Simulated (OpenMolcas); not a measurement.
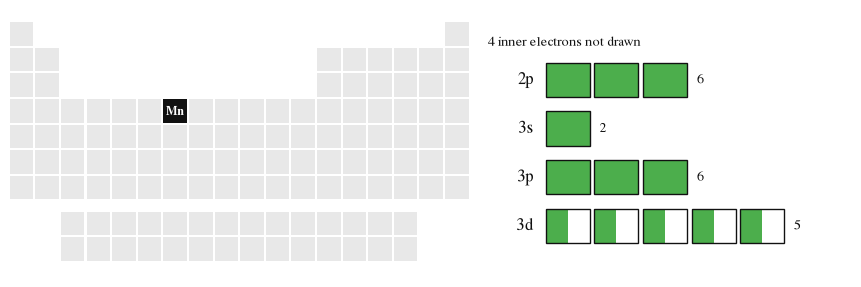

Left, the place of manganese in the periodic table; right, the outer shells of the leading configuration of the lowest level: a box for each of the 2l + 1 orbitals, shaded by the share of the shell that is filled, with the electron count at the right.

**Multiconfigurational calculation: Mn²⁺ complex (part 1 of 2)**

Mn²⁺ with 6 ligands (F and H2O; tetragonal octahedron, 2.29 Å), neutralised by 6 outer point charges of +0.33 e, whose field is part of the energies. Computed at this level: state-averaged CASSCF, active space 5 electrons in the shell 3d, basis ANO-RCC-VTZP on the metal and ANO-RCC-VDZP on the ligands, DKH2 scalar Hamiltonian, spin-orbit coupling by RASSI with atomic mean-field integrals (OpenMolcas).

**The input**
```
&GATEWAY
Coord
11

Mn 0.0 0.0 0.0
F 2.290000 0.000000 0.000000
F 0.000000 2.290000 0.000000
F -2.290000 0.000000 0.000000
F 0.000000 -2.290000 0.000000
O 0.000000 0.000000 2.342670
H 0.779741 0.000000 2.919648
H -0.779741 0.000000 2.919648
O 0.000000 0.000000 -2.342670
H 0.779741 0.000000 -2.919648
H -0.779741 0.000000 -2.919648
Basis=Mn.ANO-RCC-VTZP,F.ANO-RCC-VDZP,H.ANO-RCC-VDZP,O.ANO-RCC-VDZP
Group=XYZ
NoMove
AngMom=0.0 0.0 0.0
AMFI
RICD
XField
3 Angstrom 0
4.890000 0.000000 0.000000 0.333333
0.000000 4.890000 0.000000 0.333333
0.000000 0.000000 5.942670 0.333333
&SEWARD
&RASSCF
FileOrb=start.orb
Symmetry=1
Spin=6
nActEl=5 0 0
Inactive=18 21
Ras2=5 0
CIRoot=1 1 1
SDav=1
CIMx=300
Iter=150 100
PrWF=0.3
OrbListing=Nothing
MaxOrb=0
LevShft=1.0
>>> COPY $Project.JobIph JOB001
&RASSCF
FileOrb=start.orb
Symmetry=1
Spin=4
nActEl=5 0 0
Inactive=18 21
Ras2=5 0
CIRoot=24 24 1
SDav=24
CIMx=300
Iter=150 100
PrWF=0.3
OrbListing=Nothing
MaxOrb=0
LevShft=1.0
>>> COPY $Project.JobIph JOB002
&RASSCF
FileOrb=start.orb
Symmetry=1
Spin=2
nActEl=5 0 0
Inactive=18 21
Ras2=5 0
CIRoot=75 75 1
SDav=75
CIMx=300
Iter=150 100
PrWF=0.3
OrbListing=Nothing
MaxOrb=0
LevShft=1.0
>>> COPY $Project.JobIph JOB003
&RASSI
NrOfJobIphs=3 1 24 75
1
1 2 3 4 5 6 7 8 9 10 11 12 13 14 15 16 17 18 19 20 21 22 23 24
1 2 3 4 5 6 7 8 9 10 11 12 13 14 15 16 17 18 19 20 21 22 23 24 25 26 27
28 29 30 31 32 33 34 35 36 37 38 39 40 41 42 43 44 45 46 47 48 49 50 51
52 53 54 55 56 57 58 59 60 61 62 63 64 65 66 67 68 69 70 71 72 73 74 75
IphNames
JOB001
JOB002
JOB003
EJob
SpinOrbit
DIPRint=1.0
SOCoupling=1000.0
Subsets=2
Property=9
'ANGMOM' 1 'ANGMOM' 2 'ANGMOM' 3 'MLTPL  1' 1 'MLTPL  1' 2 'MLTPL  1' 3
'AMFI' 1 'AMFI' 2 'AMFI' 3
SOProperty=3
'ANGMOM' 1 'ANGMOM' 2 'ANGMOM' 3
```

The file start.orb holds starting orbitals from an earlier step. A driver script formed the levels outside the program, from RASSI's spin-orbit matrix and the active-space energies, averaged over the components of each term or state.

Hardware: 1 thread of Arm Neoverse V2, 24 GiB of memory available, shared host.

Run as:
```bash
OMP_NUM_THREADS=1 MOLCAS_MEM=2457 MOLCAS_PROJECT=a pymolcas a.inp > a.log  # once for each step of the input, in one work folder
```

**Output (extracts)**
```
--- SEWARD ---
Basis set label: MN.ANO-RCC...6S5P3D2F1G.

      Electronic valence basis set:
      ------------------
      Associated Effective Charge  25.000000 au
      Associated Actual Charge     25.000000 au
      Nuclear Model: Point charge

      Shell  nPrim  nBasis  Cartesian Spherical Contaminant
         s      21       6        X
         p      15       5        X
         d      10       3                 X
         f       6       2                 X
         g       4       1                 X
                  Relativistic Douglas-Kroll-Hess integrals:
                    - DKH order of Hamiltonian: 2
                    - DKH order of Properties : 0
                  Atomic mean-field integrals
--- RASSCF ---
Wave function specifications:
      -----------------------------

      Number of closed shell electrons          78
      Number of electrons in active shells       5
      Max number of holes in RAS1 space          0
      Max nr of electrons in RAS3 space          0
      Number of inactive orbitals               39
      Number of active orbitals                  5
      Number of secondary orbitals             119
      Spin quantum number                      2.5
      State symmetry                             1
Orbital specifications:
      -----------------------

      Symmetry species                           1   2
                                                ag  au
      Frozen orbitals                            0   0
      Inactive orbitals                         18  21
      Active orbitals                            5   0
      RAS1 orbitals                              0   0
      RAS2 orbitals                              5   0
      RAS3 orbitals                              0   0
      Secondary orbitals                        59  60
      Deleted orbitals                           0   0
      Number of basis functions                 82  81
      Number of CSFs                             1
      Number of root(s) required                 1
      Iter CI   SX   CI       RASSCF       Energy    max ROT     max BLB   max BLB  Level Ln srch  Step   QN
          iter iter root      energy       change     param      element    value   shift minimum  type update
 Nr of preliminary CI iterations:   1
      Total energies have been shifted. Add                -1000.00 au
        1   1   16    1  -708.32374441    0.00E+00   4.96E-02   13  48 1  9.69E-02*  0.70   0.00    SX    NO
        2   1   15    1  -708.37224827   -4.85E-02*  1.65E-02    6  34 2  5.70E-02*  0.75   0.00    SX    NO
        3   1   14    1  -708.37897582   -6.73E-03*  8.36E-03   13  24 1 -1.82E-02*  0.74   0.00    SX    NO
        4   1   13    1  -708.38038088   -1.41E-03*  4.55E-03   13  24 1 -1.30E-02*  0.74   0.00    SX    NO
        5   1   12    1  -708.38076927   -3.88E-04*  4.61E-03   13  24 1 -8.56E-03*  0.74   2.03    LS   YES
        6   1   12    1  -708.38090441   -1.35E-04*  2.73E-03    5  33 2 -8.58E-03*  0.74   1.02    QN   YES
        7   1   11    1  -708.38097592   -7.15E-05* -8.88E-04   13  24 1 -1.73E-03*  0.74   1.01    QN   YES
        8   1   11    1  -708.38098607   -1.02E-05* -7.87E-04   13  24 1 -8.62E-04*  0.74   1.89    LS   YES
        9   1   10    1  -708.38098886   -2.79E-06*  1.76E-04   13  46 1 -4.40E-04*  0.74   0.98    QN   YES
       10   1    9    1  -708.38098952   -6.66E-07*  2.23E-04   13  46 1 -2.61E-04*  0.74   2.27    LS   YES
       11   1    9    1  -708.38098974   -2.15E-07* -6.02E-05   13  58 1  1.20E-04*  0.74   0.83    QN   YES
       12   1    8    1  -708.38098980   -5.99E-08* -9.02E-05   13  33 1 -3.81E-05   0.74   2.50    LS   YES
       13   1    9    1  -708.38098977    2.44E-08* -4.29E-05   13  58 1 -8.65E-05   0.74   0.32    LS   YES
       14   1    8    1  -708.38098980   -3.26E-08* -3.77E-05   17  55 1 -4.43E-05   0.74   1.15    QN   YES
       15   1    7    1  -708.38098981   -7.02E-09  -5.65E-05   14  24 2  1.43E-05   0.74   2.50    LS   YES
      Convergence after 15 iterations
       16   1    7    1  -708.38098980    1.35E-08* -5.65E-05   17  55 1  5.69E-05   0.74   2.50    LS   YES
      Natural orbitals and occupation numbers for root  1
      sym 1:   1.000000   1.000000   1.000000   1.000000   1.000000
::    RASSCF root number  1 Total energy:  -1708.38098981
--- RASSCF ---
Wave function specifications:
      -----------------------------

      Number of closed shell electrons          78
      Number of electrons in active shells       5
      Max number of holes in RAS1 space          0
      Max nr of electrons in RAS3 space          0
      Number of inactive orbitals               39
      Number of active orbitals                  5
      Number of secondary orbitals             119
      Spin quantum number                      1.5
      State symmetry                             1
Orbital specifications:
      -----------------------

      Symmetry species                           1   2
                                                ag  au
      Frozen orbitals                            0   0
      Inactive orbitals                         18  21
      Active orbitals                            5   0
      RAS1 orbitals                              0   0
      RAS2 orbitals                              5   0
      RAS3 orbitals                              0   0
      Secondary orbitals                        59  60
      Deleted orbitals                           0   0
      Number of basis functions                 82  81
      Number of CSFs                            24
      Number of root(s) required                24
      Iter CI   SX   CI       RASSCF       Energy    max ROT     max BLB   max BLB  Level Ln srch  Step   QN
          iter iter root      energy       change     param      element    value   shift minimum  type update
 Nr of preliminary CI iterations:   1
      Total energies have been shifted. Add                -1000.00 au
        1   1   13    0  -708.19578141    0.00E+00  -1.24E-02   23  29 1 -2.28E-02*  0.74   0.00    SX    NO
        2   1   13    0  -708.19740416   -1.62E-03*  4.63E-03    7  34 2 -1.62E-02*  0.72   0.00    SX    NO
        3   1   12    0  -708.19767113   -2.67E-04* -2.06E-03   22  28 1 -3.52E-03*  0.72   0.00    SX    NO
        4   1   11    0  -708.19772324   -5.21E-05* -1.18E-03    7  34 2 -2.42E-03*  0.72   0.00    SX    NO
        5   1   11    0  -708.19773476   -1.15E-05* -1.13E-03   22  28 1 -6.85E-04*  0.72   1.58    QN   YES
        6   1    9    0  -708.19773862   -3.86E-06*  1.45E-04   13  24 1  2.03E-04*  0.72   0.99    QN   YES
        7   1    9    0  -708.19773874   -1.26E-07*  2.17E-04   13  24 1  1.33E-04*  0.72   2.50    LS   YES
        8   1    8    0  -708.19773881   -6.66E-08*  3.82E-05    7  34 2  1.58E-04*  0.72   0.81    QN   YES
        9   1    7    0  -708.19773885   -3.82E-08* -3.15E-05   21  27 1 -3.01E-05   0.72   1.30    QN   YES
       10   1    6    0  -708.19773884    4.16E-09  -8.54E-06    9  33 2 -2.00E-05   0.72   0.17    QN   YES
      Convergence after 10 iterations
       11   1    6    0  -708.19773884   -4.08E-10  -8.54E-06    8  32 2 -1.08E-05   0.72   0.17    QN   YES
      Natural orbitals and occupation numbers for root  1
      sym 1:   0.960376   1.039624   0.206811   1.792407   1.000781
      Natural orbitals and occupation numbers for root  2
      sym 1:   1.809078   0.993995   1.000027   1.006005   0.190895
      Natural orbitals and occupation numbers for root  3
      sym 1:   1.768913   1.037949   0.962051   1.000599   0.230488
::    RASSCF root number  1 Total energy:  -1708.24724755
::    RASSCF root number  2 Total energy:  -1708.24631980
::    RASSCF root number  3 Total energy:  -1708.24563453
::    RASSCF root number  4 Total energy:  -1708.23975359
::    RASSCF root number  5 Total energy:  -1708.23932625
::    RASSCF root number  6 Total energy:  -1708.23754531
::    RASSCF root number  7 Total energy:  -1708.23686812
::    RASSCF root number  8 Total energy:  -1708.23609327
::    RASSCF root number  9 Total energy:  -1708.23573236
::    RASSCF root number 10 Total energy:  -1708.21299774
::    RASSCF root number 11 Total energy:  -1708.21172832
::    RASSCF root number 12 Total energy:  -1708.20432002
::    RASSCF root number 13 Total energy:  -1708.20307902
::    RASSCF root number 14 Total energy:  -1708.20120784
::    RASSCF root number 15 Total energy:  -1708.20077015
::    RASSCF root number 16 Total energy:  -1708.20051555
::    RASSCF root number 17 Total energy:  -1708.19973802
::    RASSCF root number 18 Total energy:  -1708.13950434
::    RASSCF root number 19 Total energy:  -1708.13850659
::    RASSCF root number 20 Total energy:  -1708.13846093
::    RASSCF root number 21 Total energy:  -1708.13818436
::    RASSCF root number 22 Total energy:  -1708.13316684
::    RASSCF root number 23 Total energy:  -1708.13016892
::    RASSCF root number 24 Total energy:  -1708.12886288
--- RASSCF ---
Wave function specifications:
      -----------------------------

      Number of closed shell electrons          78
      Number of electrons in active shells       5
      Max number of holes in RAS1 space          0
      Max nr of electrons in RAS3 space          0
      Number of inactive orbitals               39
      Number of active orbitals                  5
      Number of secondary orbitals             119
      Spin quantum number                      0.5
      State symmetry                             1
Orbital specifications:
      -----------------------

      Symmetry species                           1   2
                                                ag  au
      Frozen orbitals                            0   0
      Inactive orbitals                         18  21
      Active orbitals                            5   0
      RAS1 orbitals                              0   0
      RAS2 orbitals                              5   0
      RAS3 orbitals                              0   0
      Secondary orbitals                        59  60
      Deleted orbitals                           0   0
      Number of basis functions                 82  81
      Number of CSFs                            75
      Number of root(s) required                75
      Iter CI   SX   CI       RASSCF       Energy    max ROT     max BLB   max BLB  Level Ln srch  Step   QN
          iter iter root      energy       change     param      element    value   shift minimum  type update
 Nr of preliminary CI iterations:   1
      Total energies have been shifted. Add                -1000.00 au
        1   1   13    0  -708.08899458    0.00E+00  -6.02E-03   23  29 1 -1.22E-02*  0.71   0.00    SX    NO
        2   1   12    0  -708.08961072   -6.16E-04*  3.11E-03    7  34 2 -9.84E-03*  0.70   0.00    SX    NO
        3   1   12    0  -708.08972179   -1.11E-04* -1.37E-03   23  29 1 -1.69E-03*  0.71   0.00    SX    NO
        4   1   11    0  -708.08974595   -2.42E-05*  8.77E-04    7  34 2 -1.54E-03*  0.70   0.00    SX    NO
        5   1   10    0  -708.08975187   -5.91E-06* -9.29E-04   15  23 1 -4.61E-04*  0.70   1.63    QN   YES
        6   1    9    0  -708.08975409   -2.22E-06*  7.73E-05   13  24 1  1.12E-04*  0.70   0.99    QN   YES
        7   1    8    0  -708.08975413   -3.75E-08*  1.16E-04   13  24 1  7.42E-05   0.70   2.50    LS   YES
        8   1    8    0  -708.08975416   -2.88E-08* -2.44E-05    7  34 2  1.11E-04*  0.70   0.76    QN   YES
        9   1    7    0  -708.08975418   -2.16E-08* -2.58E-05   23  29 1 -2.05E-05   0.70   1.33    QN   YES
       10   1    6    0  -708.08975417    6.50E-09  -8.02E-06    9  33 2 -1.57E-05   0.70   0.10    QN   YES
      Convergence after 10 iterations
       11   1    6    0  -708.08975417   -3.86E-10  -8.02E-06    8  32 2 -8.81E-06   0.70   0.10    QN   YES
      Natural orbitals and occupation numbers for root  1
      sym 1:   1.707403   1.069013   0.303629   0.229163   1.690791
      Natural orbitals and occupation numbers for root  2
      sym 1:   1.565386   1.561682   0.251850   0.465869   1.155214
      Natural orbitals and occupation numbers for root  3
      sym 1:   1.486071   1.502046   0.270321   0.529583   1.211979
::    RASSCF root number  1 Total energy:  -1708.19120913
::    RASSCF root number  2 Total energy:  -1708.18837574
::    RASSCF root number  3 Total energy:  -1708.18743673
::    RASSCF root number  4 Total energy:  -1708.18296243
::    RASSCF root number  5 Total energy:  -1708.18198239
::    RASSCF root number  6 Total energy:  -1708.18195766
::    RASSCF root number  7 Total energy:  -1708.18100131
::    RASSCF root number  8 Total energy:  -1708.18031162
::    RASSCF root number  9 Total energy:  -1708.17938526
::    RASSCF root number 10 Total energy:  -1708.17886413
::    RASSCF root number 11 Total energy:  -1708.17826347
::    RASSCF root number 12 Total energy:  -1708.17766935
::    RASSCF root number 13 Total energy:  -1708.17513594
::    RASSCF root number 14 Total energy:  -1708.16252359
::    RASSCF root number 15 Total energy:  -1708.15972587
::    RASSCF root number 16 Total energy:  -1708.15964302
::    RASSCF root number 17 Total energy:  -1708.15421884
::    RASSCF root number 18 Total energy:  -1708.15336356
::    RASSCF root number 19 Total energy:  -1708.14895821
::    RASSCF root number 20 Total energy:  -1708.14829250
::    RASSCF root number 21 Total energy:  -1708.14532996
::    RASSCF root number 22 Total energy:  -1708.14313095
::    RASSCF root number 23 Total energy:  -1708.14284580
::    RASSCF root number 24 Total energy:  -1708.13822254
::    RASSCF root number 25 Total energy:  -1708.13462840
::    RASSCF root number 26 Total energy:  -1708.13392130
::    RASSCF root number 27 Total energy:  -1708.13355260
::    RASSCF root number 28 Total energy:  -1708.13346144
::    RASSCF root number 29 Total energy:  -1708.13091775
::    RASSCF root number 30 Total energy:  -1708.12818570
```

(Continued in part 2.) Outcome of the run: converged.

Time and hardware: the OpenMolcas run behind this (11 atoms in its input) took 48 s on one thread of Arm Neoverse V2. The machine was shared with other jobs.
